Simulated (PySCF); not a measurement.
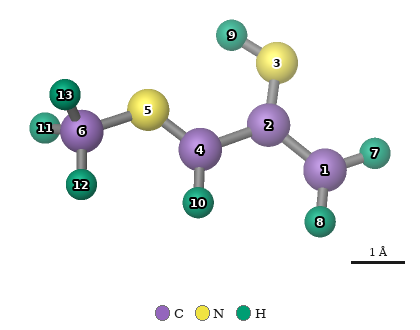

*The input geometry (ball-and-stick view, seen at a tilt; atoms are numbered from 1 in the order of the input).*

C$_{4}$H$_{7}$N$_{2}$: EPR calculation

C$_{4}$H$_{7}$N$_{2}$, multiplicity 2, computed with UKS B3LYP, pcH-1 on C H N, non-relativistic, mean-field spin-orbit, GIAO (PySCF 2.14.0).

It belongs to a series of runs on one base structure; here: H removed from sp3 C.

## Input
```
{"job": {"kind": "epr", "basis": "pcH-1"}, "charge": 0, "multiplicity": 2}
C     -2.334130    -0.839716     0.148405
C     -1.343390     0.132438     0.214422
N     -1.666089     1.360607     0.518907
C      0.054394    -0.266922    -0.066620
N      0.971317     0.592364    -0.011715
C      2.326089     0.246901    -0.274530
H     -3.354222    -0.568943     0.348409
H     -2.107297    -1.861073    -0.098989
H     -0.851173     1.971828     0.533866
H      0.230505    -1.324208    -0.317040
H      2.915755     0.494925     0.609289
H      2.471522    -0.811990    -0.529512
H      2.682330     0.874275    -1.092618
```

The first line tells a small driver script what to run in PySCF; the rest is the geometry in Å.

Command:
```bash
OMP_NUM_THREADS=1 python <driver script> task.json out
```

## The program's output
```
UKS, coarse grid
  cycle   1  E = -266.02274213  |g| = 3.24e-01
  cycle   2  E = -265.91639490  |g| = 5.87e-01
  cycle   3  E = -266.07467648  |g| = 9.65e-02
  cycle   4  E = -266.07904932  |g| = 3.81e-02
  cycle   5  E = -266.07991928  |g| = 1.07e-02
  cycle   6  E = -266.08000439  |g| = 8.51e-03
  cycle   7  E = -266.08006145  |g| = 3.47e-03
  cycle   8  E = -266.08007402  |g| = 1.92e-03
  cycle   9  E = -266.08007776  |g| = 5.80e-04
UKS, final grid
  cycle   1  E = -266.08008379  |g| = 5.62e-04
  cycle   2  E = -266.08008389  |g| = 8.22e-04
  cycle   3  E = -266.08008425  |g| = 1.99e-04
  cycle   4  E = -266.08008433  |g| = 1.99e-04
  cycle   5  E = -266.08008441  |g| = 5.62e-05
  cycle   6  E = -266.08008441  |g| = 2.21e-05
E = -266.08008441 Eh   <S^2> = 0.7851 (exact 0.7500)
g shifts (ppm)      1          2          3
  rmc          -170       -170       -170
  gc             -9         37         38
  oz_so          11        788       3229
  total        -169        655       3096
hyperfine (MHz)  atom isotope    a_iso     a_fc   dipolar eigenvalues
    0   13C      57.87      57.87    -56.73    -55.20    111.93
    1   13C     -50.60     -50.60    -29.58     11.25     18.33
    2   14N      18.62      18.62    -26.21    -25.23     51.44
    3   13C       7.49       7.49     -3.36     -1.79      5.14
    4   14N      -2.77      -2.77     -5.33      2.47      2.86
    5   13C       2.41       2.41     -0.26     -0.06      0.33
    6    1H     -44.92     -44.92    -23.77     -2.23     26.00
    7    1H     -45.85     -45.85    -27.65     -0.84     28.50
    8    1H     -38.17     -38.17    -32.07     -5.52     37.59
    9    1H      -2.54      -2.54     -1.98     -1.96      3.94
   10    1H      -8.02      -8.02     -0.44     -0.19      0.64
   11    1H      -0.16      -0.16     -0.69     -0.44      1.12
   12    1H      -7.84      -7.84     -0.44     -0.20      0.63
```

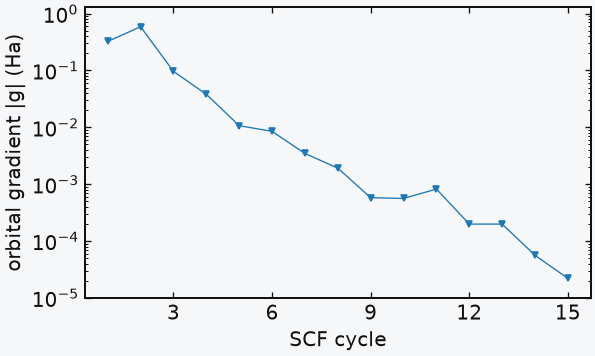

*Convergence of the self-consistent field: orbital gradient |g| against the SCF cycle.*

All cycles printed in the log are drawn one after another.

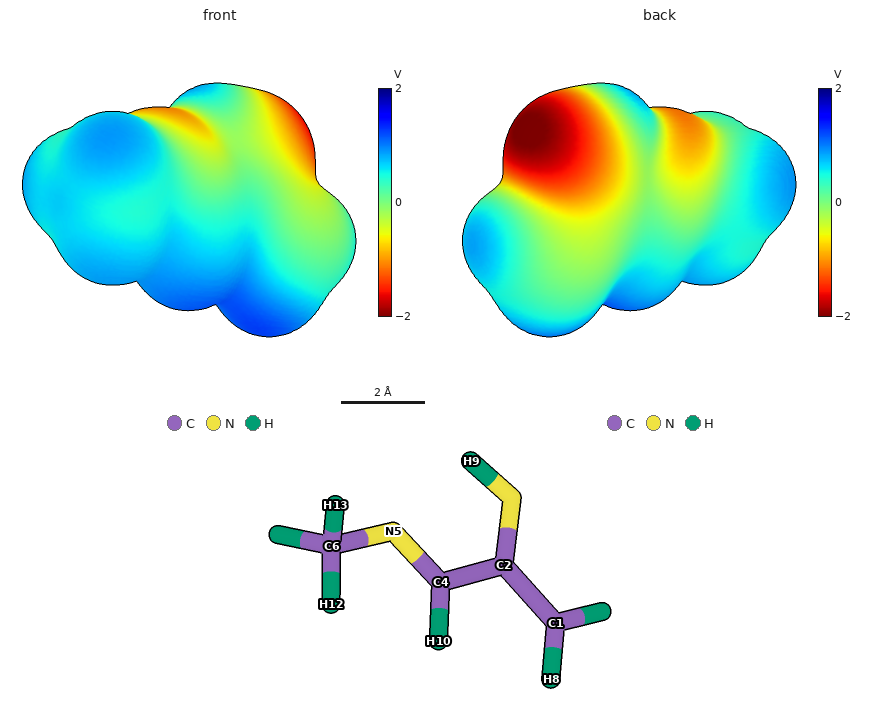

*The molecular electrostatic potential painted on the density surface at 0.002 e/bohr³, seen at a tilt and from behind; the colour scale runs from red (negative) to blue (positive). The bare structure is drawn below in the same view.*

A positive charge is drawn to the negative regions and a negative charge to the positive ones.

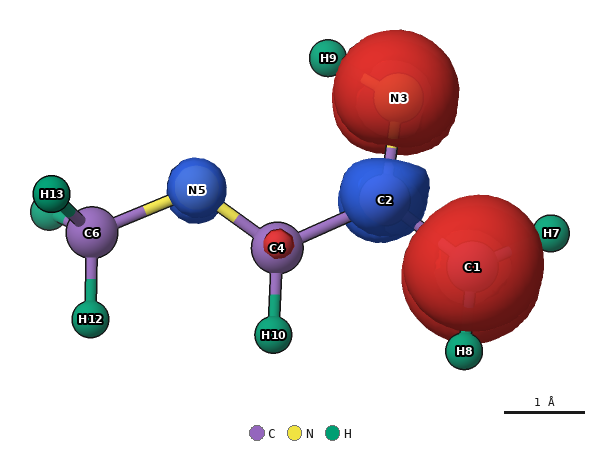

*Isosurfaces of the spin density at +0.03 (red) and −0.03 e/Å³ (blue), seen face on.*

The unpaired spin (1 electron) lies mostly on C1 (about 0.5) and N3 (about 0.4), in electrons by Hirshfeld's partition.

## Summary

```tsv
quantity	value
outcome	converged
total energy	−266.080084 hartree
⟨S²⟩	0.785
isotropic g	2.0035
hardware	1 CPU thread, shared host
wall time	32 s
peak memory	0.76 GiB
```

Hardware used: one thread of Arm Neoverse V2. The machine was shared with other jobs.
